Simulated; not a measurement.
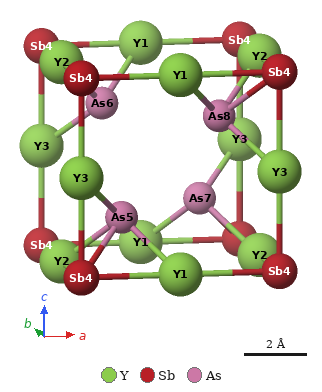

This is the input geometry for a relaxation of a crystal of Y3SbAs4 (built on the VCu3S4 type). Style: ball-and-stick. Shown: the cell of the calculation, slightly off an axis.

Case: VCu3S4 type (P-43m, No. 215).

The calculation used DFT PBE, scalar-relativistic, plane waves, PAW.

The input:
```yaml
crystal:
  lattice:
    - [6.5323853576, 0.0, 0.0]
    - [0.0, 6.5323853576, 0.0]
    - [0.0, 0.0, 6.5323853576]
  atoms:
    - { symbol: "Y", position: [0.5, 0.0, 0.0] }
    - { symbol: "Y", position: [0.0, 0.5, 0.0] }
    - { symbol: "Y", position: [0.0, 0.0, 0.5] }
    - { symbol: Sb, position: [0.0, 0.0, 0.0] }
    - { symbol: As, position: [0.2534758428, 0.2534758428, 0.2534758428] }
    - { symbol: As, position: [0.2534758428, 0.7465241572, 0.7465241572] }
    - { symbol: As, position: [0.7465241572, 0.7465241572, 0.2534758428] }
    - { symbol: As, position: [0.7465241572, 0.2534758428, 0.7465241572] }
basis:
  ecutwfc: 420
kpoints:
  mp_grid: { grid: [6, 6, 6] }
hamiltonian:
  xc: pbe
scf:
  occupations: { method: gaussian, width: 0.1 }
output:
  forces: true
  stress: true
  eigenvalues: true
relax:
  adjacent_minimum: "off"
  f_tol: 0.01
  max_steps: 80
  cell: { stress_tol: 0.05 }
```

Command:
```bash
dft run input.yaml --threads 1 --pin off --max-ram 2560MiB --backend cpu --events-out ev --progress --plain --runs-dir out
```

Q: What does the optimiser find from here?

A: The energy falls by 3.6 meV per cell of the calculation in 2 accepted moves (3 points after the start). Largest force component: 0.017 eV/Å at the start, 0.0065 eV/Å at the end. Pressure: 0.32 GPa at the start and −0.01 GPa at the end. At 1 point the geometry stayed and the basis and grid were re-selected for the new cell (energy shift of 0.3 meV per cell of the calculation at most each time). The largest moves relative to the cell, 0.018 Å, are those of As5, As6, As7 and As8. As6 goes along [−1 1 1]. Y and Sb stay in place. Cell: a = b = c 6.532 → 6.568 Å (+0.5 %). Volume +1.6 %. Near-neighbour distances that change, for instance: Y1–Sb4 3.266 → 3.284 Å, Y1–As5 2.842 → 2.851 Å. The space group stays P-43m (No. 215). Cost: 63 s on 1 thread of Intel(R) Xeon(R) 6975P-C (Granite Rapids), with other jobs on the host, peak memory 0.68 GiB.

Step by step:

```tsv
step	E − E(0), meV/atom	largest force component, eV/Å	pressure, GPa	volume, Å³/atom	note
0	0.00	0.0169	0.32	34.844	
1	-0.29	0.0297	-0.15	35.386	
2	-0.42	0.0065	-0.01	35.413	
3	-0.46	0.0065	-0.01	35.413	same geometry, new basis
```

The structure at the end:

```
Y Sb As
1.0
     6.56774    0.00000    0.00000
     0.00000    6.56774    0.00000
     0.00000    0.00000    6.56774
Y Sb As
3 1 4
Cartesian
  3.2839 0.0000 0.0000
  0.0000 3.2839 0.0000
  0.0000 0.0000 3.2839
  0.0000 0.0000 0.0000
  1.6546 1.6546 1.6546
  1.6546 4.9131 4.9131
  4.9131 4.9131 1.6546
  4.9131 1.6546 4.9131
```
